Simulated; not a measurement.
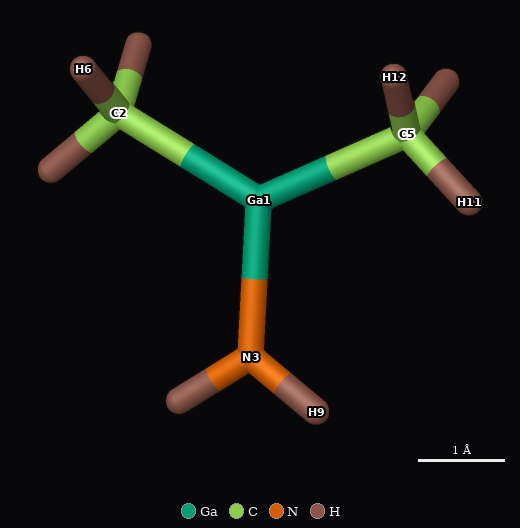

*The starting structure (stick view, seen at a tilt; atoms are numbered from 1 in the order of the input). Sticks mark near contacts.*

Bond lengths as drawn: C–Ga 1.98 Å, C–H 1.11 Å, Ga–N 1.83 Å and H–N 1.02 Å.

# Nudged elastic band, with input and output: C$_{2}$H$_{8}$GaN

- system: C$_{2}$H$_{8}$GaN
- method: RKS PBE-D4/def2-SVP

It belongs to a series of runs on one base structure; here: band between the two ends. Figures and captions count atoms from 1; the log counts them from 0 in places.

### The input
```yaml
crystal:
  periodic: [false, false, false]
  atoms:
    - { symbol: Ga, position_ang: [-0.038449, -0.122057, 0.034484] }
    - { symbol: C, position_ang: [0.722853, 1.023905, 1.457444] }
    - { symbol: "N", position_ang: [-0.556517, -1.810019, 0.529272] }
    - { symbol: H, position_ang: [-0.484022, -2.180271, 1.478593] }
    - { symbol: C, position_ang: [-0.29542, 0.369363, -1.865431] }
    - { symbol: H, position_ang: [1.792904, 1.233057, 1.25081] }
    - { symbol: H, position_ang: [0.200459, 2.001496, 1.497313] }
    - { symbol: H, position_ang: [0.650049, 0.546521, 2.454548] }
    - { symbol: H, position_ang: [-0.954196, -2.503097, -0.107125] }
    - { symbol: H, position_ang: [-1.031132, 1.195544, -1.95209] }
    - { symbol: H, position_ang: [-0.661302, -0.484925, -2.468477] }
    - { symbol: H, position_ang: [0.654773, 0.730484, -2.309339] }
basis:
  gaussian: { orbitals: def2-SVP }
hamiltonian:
  xc: pbe
  dispersion: d4
neb:
  order_check: false
  images: 7
  f_tol: 0.05
  max_iterations: 60
  final_atoms:
    - { symbol: Ga, position_ang: [-0.61695477, -1.14451343, -0.87813802] }
    - { symbol: C, position_ang: [0.66802616, 0.77144106, 1.70816141] }
    - { symbol: "N", position_ang: [-0.76444811, -2.2889568, 0.39301848] }
    - { symbol: H, position_ang: [0.28765457, -0.26855411, 1.74455905] }
    - { symbol: C, position_ang: [-0.25695002, 0.46643879, -1.91394786] }
    - { symbol: H, position_ang: [1.55220461, 0.82766772, 1.04438132] }
    - { symbol: H, position_ang: [-0.12170216, 1.45092713, 1.33337623] }
    - { symbol: H, position_ang: [0.9614379, 1.09039831, 2.72584421] }
    - { symbol: H, position_ang: [-1.14134788, -3.22668147, 0.18469274] }
    - { symbol: H, position_ang: [-0.83964797, 1.31303184, -1.50213478] }
    - { symbol: H, position_ang: [-0.55135765, 0.30271062, -2.96863065] }
    - { symbol: H, position_ang: [0.82308532, 0.70609134, -1.87118013] }
  initial_path:
    images:
      - { positions_ang: [[-0.038449, -0.122057, 0.034484], [0.722853, 1.023905, 1.457444], [-0.556517, -1.810019, 0.529272], [-0.484022, -2.180271, 1.478593], [-0.29542, 0.369363, -1.865431], [1.792904, 1.233057, 1.25081], [0.200459, 2.001496, 1.497313], [0.650049, 0.546521, 2.454548], [-0.954196, -2.503097, -0.107125], [-1.031132, 1.195544, -1.95209], [-0.661302, -0.484925, -2.468477], [0.654773, 0.730484, -2.309339]] }
      - { positions_ang: [[-0.09849314, -0.22334712, -0.06711811], [0.6779647, 0.89418981, 1.47315177], [-0.53791118, -1.81730574, 0.59546819], [-0.35426565, -1.83490268, 1.47859365], [-0.29379598, 0.42188236, -1.92692946], [1.73849254, 1.08746488, 1.23401928], [0.1513096, 1.86054181, 1.45264866], [0.63467017, 0.51837829, 2.49353626], [-0.92212944, -2.57585815, 0.13314698], [-1.02053395, 1.24995425, -1.96822278], [-0.64352382, -0.37422336, -2.59109208], [0.66821615, 0.79322666, -2.30720037]] }
      - { positions_ang: [[-0.15853728, -0.32463725, -0.16872022], [0.63307639, 0.76447461, 1.48885955], [-0.51930535, -1.82459248, 0.66166438], [-0.2245093, -1.48953435, 1.4785943], [-0.29217196, 0.47440171, -1.98842792], [1.68408107, 0.94187276, 1.21722856], [0.1021602, 1.71958761, 1.40798433], [0.61929133, 0.49023558, 2.53252451], [-0.89006288, -2.6486193, 0.37341896], [-1.0099359, 1.30436449, -1.98435555], [-0.62574563, -0.26352172, -2.71370715], [0.6816593, 0.85596933, -2.30506175]] }
      - { positions_ang: [[-0.21858142, -0.42592737, -0.27032232], [0.58818809, 0.63475942, 1.50456732], [-0.50069953, -1.83187923, 0.72786057], [-0.09475294, -1.14416603, 1.47859495], [-0.29054794, 0.52692107, -2.04992638], [1.62966961, 0.79628064, 1.20043784], [0.0530108, 1.57863342, 1.36331999], [0.6039125, 0.46209287, 2.57151277], [-0.85799632, -2.72138044, 0.61369093], [-0.99933785, 1.35877474, -2.00048833], [-0.60796745, -0.15282008, -2.83632223], [0.69510244, 0.91871199, -2.30292312]] }
      - { positions_ang: [[-0.27862556, -0.5272175, -0.37192443], [0.54329979, 0.50504422, 1.52027509], [-0.4820937, -1.83916597, 0.79405676], [0.03500341, -0.7987977, 1.4785956], [-0.28892392, 0.57944043, -2.11142484], [1.57525814, 0.65068852, 1.18364713], [0.0038614, 1.43767922, 1.31865566], [0.58853366, 0.43395017, 2.61050103], [-0.82592975, -2.79414159, 0.85396291], [-0.9887398, 1.41318498, -2.0166211], [-0.59018926, -0.04211844, -2.9589373], [0.70854559, 0.98145466, -2.3007845]] }
      - { positions_ang: [[-0.36320786, -0.68154148, -0.49847783], [0.57448138, 0.57164343, 1.56724667], [-0.5526823, -1.95161367, 0.69379719], [0.0981662, -0.6662368, 1.54508647], [-0.28093044, 0.55119002, -2.0620556], [1.56949476, 0.69493332, 1.14883067], [-0.02752949, 1.4409912, 1.3223358], [0.68175972, 0.5980622, 2.63933682], [-0.90478428, -2.90227656, 0.68664537], [-0.95146684, 1.3881467, -1.88799952], [-0.58048136, 0.04408882, -2.96136064], [0.73718052, 0.91261383, -2.19338341]] }
      - { positions_ang: [[-0.44779017, -0.83586546, -0.62503123], [0.60566297, 0.63824264, 1.61421825], [-0.62327091, -2.06406138, 0.59353762], [0.16132899, -0.53367591, 1.61157733], [-0.27293697, 0.52293961, -2.01268635], [1.56373138, 0.73917812, 1.11401422], [-0.05892038, 1.44430317, 1.32601595], [0.77498578, 0.76217424, 2.66817262], [-0.98363882, -3.01041153, 0.51932783], [-0.91419389, 1.36310841, -1.75937794], [-0.57077345, 0.13029609, -2.96378398], [0.76581545, 0.843773, -2.08598231]] }
      - { positions_ang: [[-0.53237247, -0.99018944, -0.75158462], [0.63684457, 0.70484185, 1.66118983], [-0.69385951, -2.17650909, 0.49327805], [0.22449178, -0.40111501, 1.67806819], [-0.2649435, 0.4946892, -1.96331711], [1.55796799, 0.78342292, 1.07919777], [-0.09031127, 1.44761515, 1.32969609], [0.86821184, 0.92628627, 2.69700841], [-1.06249335, -3.1185465, 0.35201029], [-0.87692093, 1.33807013, -1.63075636], [-0.56106555, 0.21650335, -2.96620731], [0.79445038, 0.77493217, -1.97858122]] }
      - { positions_ang: [[-0.61695477, -1.14451343, -0.87813802], [0.66802616, 0.77144106, 1.70816141], [-0.76444811, -2.2889568, 0.39301848], [0.28765457, -0.26855411, 1.74455905], [-0.25695002, 0.46643879, -1.91394786], [1.55220461, 0.82766772, 1.04438132], [-0.12170216, 1.45092713, 1.33337623], [0.9614379, 1.09039831, 2.72584421], [-1.14134788, -3.22668147, 0.18469274], [-0.83964797, 1.31303184, -1.50213478], [-0.55135765, 0.30271062, -2.96863065], [0.82308532, 0.70609134, -1.87118013]] }
```

Run as:
```bash
dft run input.yaml --threads 2 --pin off --max-ram 3072MiB --backend cpu --events-out ev --progress --plain --runs-dir out
```

### What the program printed
```
Engine: dft, x86_64-unknown-linux-gnu
Functional definition: PBE
  parameter kappa = 0.804
  parameter beta = 0.06672455060314922
  exchange = pbe_x(kappa = kappa, mu = beta*pi^2/3)
  correlation = pbe_c(beta = beta)
1307 factors; their error is unknown
mean field evaluation 1: about -56028.7649 eV, gradient 1.0e2 eV
mean field evaluation 2: about -55971.9985 eV, gradient 1.6e2 eV
mean field evaluation 4: about -56050.5161 eV, gradient 1.2e1 eV
mean field evaluation 8: about -56050.9030 eV, gradient 2.7e-1 eV
mean field evaluation 16: about -56050.8501 eV, gradient 2.1e-4 eV
mean field -56050.85006648 eV, -2059.8307473126 hartree, gradient 7.2e-6 eV, S^2 0.000000; 0 other end points of the search recorded, 0 dependent functions left out
the calculation of the forces begins
reference -56050.85010733 eV, -2059.8307488134 hartree; 29, 29 occupied and 85, 85 virtual orbitals, 1307 factors
1307 factors; their error is unknown
mean field evaluation 32: about -56048.9351 eV, gradient 3.5e-2 eV
mean field -56048.93514426 eV, -2059.7603752188 hartree, gradient 7.2e-5 eV, S^2 0.000000; 0 other end points of the search recorded, 0 dependent functions left out
[... from here on the field's lines of each further geometry are left out, up to the last ...]
NEB iter   1: max|band force component| = 7.524e0 eV/Å  barrier→ = 2.9539 eV  barrier← = 1.0221 eV  Δτ_max = 0.2000 Å  (259 SCF iters)
NEB iter   2: max|band force component| = 1.350e0 eV/Å  barrier→ = 2.7673 eV  barrier← = 0.8356 eV  Δτ_max = 0.1567 Å  (203 SCF iters)
NEB iter   3: max|band force component| = 1.059e0 eV/Å  barrier→ = 2.7128 eV  barrier← = 0.7811 eV  Δτ_max = 0.1222 Å  (204 SCF iters)
NEB iter   4: max|band force component| = 6.782e-1 eV/Å  barrier→ = 2.5091 eV  barrier← = 0.5773 eV  Δτ_max = 0.0511 Å  (204 SCF iters)
NEB iter   5: max|band force component| = 7.986e-1 eV/Å  barrier→ = 2.5615 eV  barrier← = 0.6298 eV  CI = image 5  Δτ_max = 0.2000 Å  (209 SCF iters)
NEB iter   6: max|band force component| = 2.875e0 eV/Å  barrier→ = 2.9587 eV  barrier← = 1.0269 eV  CI = image 5  Δτ_max = 0.1005 Å  (215 SCF iters)
NEB iter   7: max|band force component| = 9.895e-1 eV/Å  barrier→ = 2.9369 eV  barrier← = 1.0052 eV  CI = image 5  Δτ_max = 0.0988 Å  (201 SCF iters)
NEB iter   8: max|band force component| = 4.247e-1 eV/Å  barrier→ = 2.8544 eV  barrier← = 0.9226 eV  CI = image 5  Δτ_max = 0.0435 Å  (207 SCF iters)
NEB iter   9: max|band force component| = 9.706e-2 eV/Å  barrier→ = 2.8511 eV  barrier← = 0.9194 eV  CI = image 5  Δτ_max = 0.0454 Å  (209 SCF iters)
NEB iter  10: max|band force component| = 9.223e-2 eV/Å  barrier→ = 2.8507 eV  barrier← = 0.9189 eV  CI = image 5  Δτ_max = 0.0284 Å  (207 SCF iters)
the calculation of the forces begins
reference -56048.88985810 eV, -2059.7587109831 hartree; 29, 29 occupied and 85, 85 virtual orbitals, 1307 factors
1307 factors; their error is unknown
mean field evaluation 800: about -56047.4524 eV, gradient 1.5e1 eV
mean field -56047.99398245 eV, -2059.7257881604 hartree, gradient 2.7e-5 eV, S^2 0.000000; 1 other end points of the search recorded, 0 dependent functions left out
the calculation of the forces begins
reference -56047.99402156 eV, -2059.7257895976 hartree; 29, 29 occupied and 85, 85 virtual orbitals, 1307 factors
NEB iter  11: max|band force component| = 2.334e-2 eV/Å  barrier→ = 2.8504 eV  barrier← = 0.9186 eV  CI = image 5  Δτ_max = 0.0000 Å  (418 SCF iters)
```

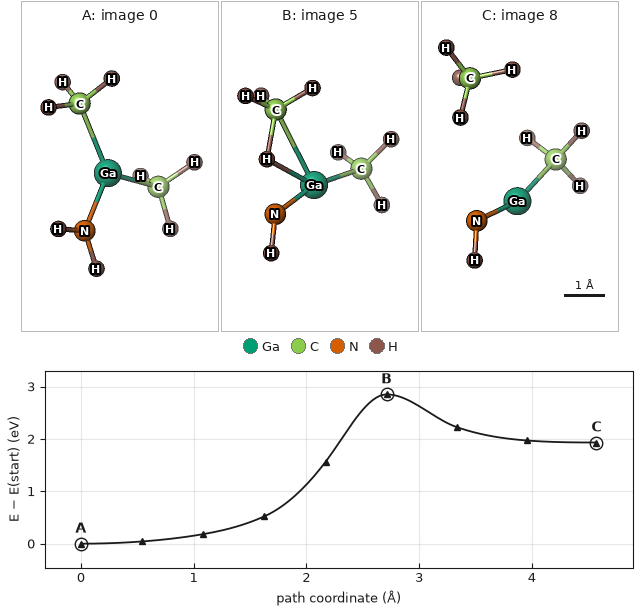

*Images of the last band (counted from 0; ball-and-stick, seen at a tilt) above the energy along the path; the line is a cubic interpolation that uses the forces.*

The highest image is number 5, 2.850 eV above the start and 0.919 eV above the end (the climbing image); the end lies 1.932 eV above the start. The path is 4.57 Å long. The band converged in 11 iterations.

```
Total energy: -56048.20598339 eV, -2059.7335790510 hartree
Atom 0 at    -0.301298    -0.581125    -0.396015 Å, force    -0.007747     0.002693    -0.020986 eV/Å
Atom 1 at     0.530155     0.528963     1.439563 Å, force     0.001020     0.000326     0.003775 eV/Å
Atom 2 at    -0.506194    -1.865245     0.809711 Å, force     0.008126     0.011076     0.010974 eV/Å
Atom 3 at     0.058893    -0.747107     1.450662 Å, force    -0.015359    -0.005404    -0.001235 eV/Å
Atom 4 at    -0.248577     0.555466    -1.996729 Å, force    -0.001513    -0.005448    -0.001255 eV/Å
Atom 5 at     1.540464     0.754825     1.039563 Å, force     0.003610     0.005777     0.002980 eV/Å
Atom 6 at    -0.126134     1.416253     1.309975 Å, force     0.000456    -0.005810    -0.001925 eV/Å
Atom 7 at     0.657732     0.427692     2.540405 Å, force     0.005661    -0.003173     0.001396 eV/Å
Atom 8 at    -0.890647    -2.815296     0.710398 Å, force     0.002054    -0.003676     0.001185 eV/Å
Atom 9 at    -0.923016     1.423552    -1.861540 Å, force     0.001976     0.002423     0.001051 eV/Å
Atom 10 at    -0.574335    -0.021006    -2.884266 Å, force     0.000214    -0.000294     0.003977 eV/Å
Atom 11 at     0.782955     0.923031    -2.161725 Å, force     0.001503     0.001511     0.000064 eV/Å
Dipole moment:     0.006176     0.265166    -0.374838 e Å
this run last wrote the band of iteration 11 to [file]
```

### The last band as extended XYZ (Å, eV, eV/Å)
```
12
Properties=species:S:1:pos:R:3:forces:R:3 image=0 energy=-56051.05634
Ga   -0.0384   -0.1221    0.0345    0.0020   0.0019   0.0006
C     0.7229    1.0239    1.4574   -0.0016   0.0004   0.0000
N    -0.5565   -1.8100    0.5293   -0.0003   0.0003  -0.0009
H    -0.4840   -2.1803    1.4786   -0.0003  -0.0009   0.0003
C    -0.2954    0.3694   -1.8654    0.0000   0.0000  -0.0002
H     1.7929    1.2331    1.2508   -0.0009   0.0006  -0.0020
H     0.2005    2.0015    1.4973   -0.0008  -0.0009   0.0008
H     0.6500    0.5465    2.4545    0.0014   0.0002  -0.0001
H    -0.9542   -2.5031   -0.1071   -0.0004   0.0002  -0.0011
H    -1.0311    1.1955   -1.9521    0.0007   0.0004   0.0009
H    -0.6613   -0.4849   -2.4685   -0.0004  -0.0005   0.0014
H     0.6548    0.7305   -2.3093    0.0006  -0.0017   0.0004
12
Properties=species:S:1:pos:R:3:forces:R:3 image=1 energy=-56051.01392
Ga   -0.0786   -0.1858   -0.0405    0.0130   0.0164   0.0254
C     0.6794    0.9521    1.3881    0.0124   0.0264   0.0175
N    -0.5530   -1.8291    0.6184   -0.0029   0.0003  -0.0186
H    -0.3975   -2.0145    1.6121   -0.0300  -0.0609  -0.0218
C    -0.2777    0.4228   -1.9125   -0.0052  -0.0171   0.0140
H     1.7380    1.1996    1.1693    0.0140   0.0299   0.0136
H     0.1238    1.9078    1.4719    0.0147   0.0287   0.0148
H     0.6376    0.4345    2.3671    0.0174   0.0322   0.0192
H    -0.9604   -2.6408    0.1533   -0.0061   0.0318  -0.0847
H    -0.9702    1.2907   -1.9289   -0.0095  -0.0209  -0.0089
H    -0.6473   -0.3330   -2.6314   -0.0087  -0.0450   0.0421
H     0.7060    0.7958   -2.2670   -0.0091  -0.0218  -0.0126
12
Properties=species:S:1:pos:R:3:forces:R:3 image=2 energy=-56050.87405
Ga   -0.1211   -0.2515   -0.1227    0.0301   0.0525   0.0586
C     0.6319    0.8670    1.3238    0.0389   0.0880   0.0122
N    -0.5363   -1.8338    0.6986   -0.0069  -0.0153  -0.0115
H    -0.2909   -1.7966    1.6913   -0.0753  -0.1959   0.0246
C    -0.2700    0.4692   -1.9592   -0.0094  -0.0362   0.0281
H     1.6923    1.1084    1.1118    0.0411   0.0973   0.0347
H     0.0726    1.8187    1.4143    0.0498   0.0970   0.0386
H     0.5848    0.3403    2.2988    0.0121   0.0390  -0.0112
H    -0.9347   -2.7387    0.4512   -0.0271   0.0320  -0.1984
H    -0.9390    1.3545   -1.9071   -0.0156  -0.0367  -0.0177
H    -0.6249   -0.1934   -2.7703   -0.0193  -0.0863   0.0662
H     0.7354    0.8558   -2.2304   -0.0184  -0.0355  -0.0242
12
Properties=species:S:1:pos:R:3:forces:R:3 image=3 energy=-56050.53429
Ga   -0.1649   -0.3226   -0.2092    0.1077   0.2119   0.1740
C     0.5804    0.7497    1.2963    0.0796   0.2605  -0.1004
N    -0.5192   -1.8280    0.7466   -0.0293  -0.0387  -0.0731
H    -0.1836   -1.5029    1.6572   -0.2084  -0.6885   0.2739
C    -0.2631    0.5084   -1.9964   -0.0106  -0.0554   0.0308
H     1.6351    0.9839    1.0589    0.1078   0.2888   0.0543
H    -0.0011    1.6876    1.3529    0.1466   0.3122   0.0751
H     0.5683    0.2973    2.3141   -0.0970  -0.1220  -0.2394
H    -0.8864   -2.7772    0.7347   -0.0321  -0.0109  -0.1643
H    -0.9227    1.3960   -1.8915   -0.0072  -0.0374  -0.0364
H    -0.6006   -0.0881   -2.8633   -0.0252  -0.0966   0.0545
H     0.7577    0.8959   -2.2003   -0.0318  -0.0238  -0.0489
12
Properties=species:S:1:pos:R:3:forces:R:3 image=4 energy=-56049.49450
Ga   -0.2239   -0.4293   -0.3042    0.4264   0.8644   0.4723
C     0.5422    0.6216    1.3453    0.0585   0.4710  -0.4972
N    -0.4978   -1.8187    0.7945    0.0587   0.2121  -0.1208
H    -0.0776   -1.1463    1.5177   -0.7876  -2.2544   0.3565
C    -0.2571    0.5332   -2.0095   -0.0321  -0.0670  -0.0658
H     1.5777    0.8460    1.0357    0.1976   0.4965   0.0208
H    -0.0833    1.5289    1.3146    0.2137   0.5798   0.0639
H     0.6137    0.3623    2.4377   -0.2673  -0.4363  -0.5548
H    -0.8606   -2.7756    0.8114    0.1877   0.1989   0.4621
H    -0.9223    1.4109   -1.8753    0.0116  -0.0193  -0.0430
H    -0.5843   -0.0433   -2.8920   -0.0277  -0.0465  -0.0479
H     0.7730    0.9103   -2.1760   -0.0395   0.0008  -0.0461
12
Properties=species:S:1:pos:R:3:forces:R:3 image=5 energy=-56048.20594
Ga   -0.3013   -0.5811   -0.3960   -0.0077   0.0027  -0.0210
C     0.5302    0.5290    1.4396    0.0010   0.0003   0.0038
N    -0.5062   -1.8652    0.8097    0.0081   0.0111   0.0110
H     0.0589   -0.7471    1.4507   -0.0154  -0.0054  -0.0012
C    -0.2486    0.5555   -1.9967   -0.0015  -0.0054  -0.0013
H     1.5405    0.7548    1.0396    0.0036   0.0058   0.0030
H    -0.1261    1.4163    1.3100    0.0005  -0.0058  -0.0019
H     0.6577    0.4277    2.5404    0.0057  -0.0032   0.0014
H    -0.8906   -2.8153    0.7104    0.0021  -0.0037   0.0012
H    -0.9230    1.4236   -1.8615    0.0020   0.0024   0.0011
H    -0.5743   -0.0210   -2.8843    0.0002  -0.0003   0.0040
H     0.7830    0.9230   -2.1617    0.0015   0.0015   0.0001
12
Properties=species:S:1:pos:R:3:forces:R:3 image=6 energy=-56048.82962
Ga   -0.4289   -0.8141   -0.5607   -0.1671  -0.2988  -0.2108
C     0.5821    0.5788    1.5867    0.0698   0.0744   0.1804
N    -0.5742   -1.9875    0.7148   -0.0921  -0.1561  -0.1242
H     0.1769   -0.4651    1.4746    0.1536   0.3851   0.0437
C    -0.2516    0.5392   -1.9706   -0.0097  -0.0389   0.0245
H     1.5426    0.7325    1.0587    0.0043  -0.0168   0.0187
H    -0.1396    1.3752    1.3181   -0.0174  -0.0463   0.0006
H     0.7582    0.6209    2.6752    0.1361   0.2666   0.1659
H    -0.9725   -2.9137    0.5061   -0.0900  -0.1212  -0.2231
H    -0.9197    1.4063   -1.8022   -0.0009  -0.0380   0.0675
H    -0.5631    0.0318   -2.9064    0.0093   0.0409  -0.0209
H     0.7897    0.8958   -2.0941    0.0039  -0.0508   0.0778
12
Properties=species:S:1:pos:R:3:forces:R:3 image=7 energy=-56049.08591
Ga   -0.5514   -1.0032   -0.7583   -0.0331  -0.0595  -0.0402
C     0.6431    0.6701    1.6917    0.0148   0.0244   0.0265
N    -0.6640   -2.1161    0.5526   -0.0267  -0.0301  -0.0611
H     0.2492   -0.3636    1.6047    0.0218   0.0398   0.0368
C    -0.2732    0.4955   -1.9769   -0.0040  -0.0159   0.0008
H     1.5727    0.7810    1.1009    0.0077   0.0157   0.0117
H    -0.1103    1.4058    1.3483    0.0071   0.0063   0.0071
H     0.8664    0.8590    2.7578    0.0336   0.0730   0.0227
H    -1.0567   -3.0491    0.3531   -0.0205  -0.0384  -0.0350
H    -0.9222    1.3504   -1.7052   -0.0017  -0.0177   0.0258
H    -0.5397    0.1520   -2.9955    0.0037   0.0269  -0.0270
H     0.7860    0.8182   -1.9732   -0.0026  -0.0245   0.0320
12
Properties=species:S:1:pos:R:3:forces:R:3 image=8 energy=-56049.12459
Ga   -0.6170   -1.1445   -0.8781    0.0011   0.0028  -0.0003
C     0.6680    0.7714    1.7082   -0.0043  -0.0033  -0.0082
N    -0.7644   -2.2890    0.3930   -0.0081  -0.0251  -0.0038
H     0.2877   -0.2686    1.7446    0.0014   0.0013   0.0022
C    -0.2570    0.4664   -1.9139   -0.0029   0.0023  -0.0094
H     1.5522    0.8277    1.0444   -0.0028   0.0022   0.0019
H    -0.1217    1.4509    1.3334    0.0046   0.0000   0.0022
H     0.9614    1.0904    2.7258    0.0009  -0.0002   0.0020
H    -1.1413   -3.2267    0.1847    0.0074   0.0199   0.0070
H    -0.8396    1.3130   -1.5021    0.0013   0.0007   0.0010
H    -0.5514    0.3027   -2.9686    0.0017  -0.0007   0.0029
H     0.8231    0.7061   -1.8712   -0.0003   0.0002   0.0025
```

### Key numbers

- outcome: converged
- highest image above the start: 2.850 eV
- highest image above the end: 0.919 eV
- hardware: 2 threads of Intel Xeon (Granite Rapids), 16 GiB of memory available, shared host
- wall time: 88 s (CPU time 2.8 min)
- peak memory: 0.17 GiB

### Notes

Whether the highest image is a saddle point, and of what order, was not checked.
